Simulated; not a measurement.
# Electron bands of PtS₂

Two layers of PtS₂; a = 3.548 Å in the plane. The plot shows bands calculated with the PBE functional (a plane-wave cutoff of 420 eV and 6 × 6 × 1 k-points). Dots are the computed points. Zero is the top of the valence band.

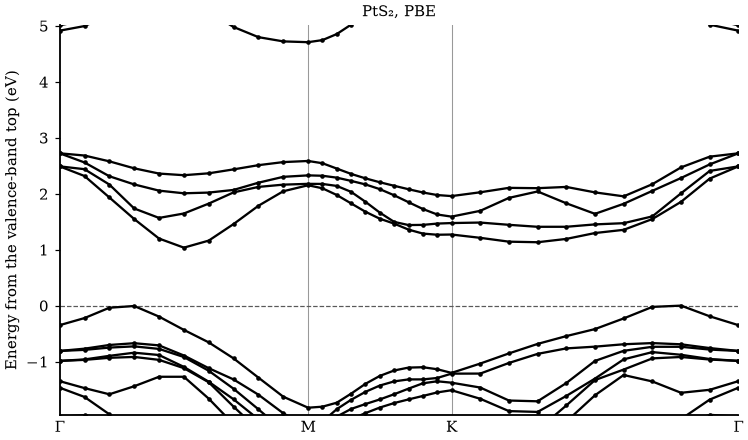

On the lines shown, the highest filled state is between Γ and K (about 20 % of the way from Γ), the lowest empty one between Γ and M (about 50 % of the way from Γ). The gap between them is 1.04 eV and indirect; the smallest vertical gap is 1.40 eV, between Γ and M (about 40 % of the way from Γ). Another maximum, between Γ and M (about 30 % of the way from Γ), lies only 7 meV lower. Gaps from PBE tend to fall short of measured ones, often by a third or more. Spin–orbit coupling is left out.

```
point  highest filled (eV)  lowest empty (eV)  difference (eV)
    Γ                −0.35               2.49             2.84
    M                −1.82               2.15             3.98
    K                −1.20               1.27             2.47
```

Measured cost: 8.1 s on 4 threads of Arm Neoverse V2, shared host (SCF and bands, PBE, PtS2, 6 atoms, k-mesh 6×6×1, cutoff 420 eV).
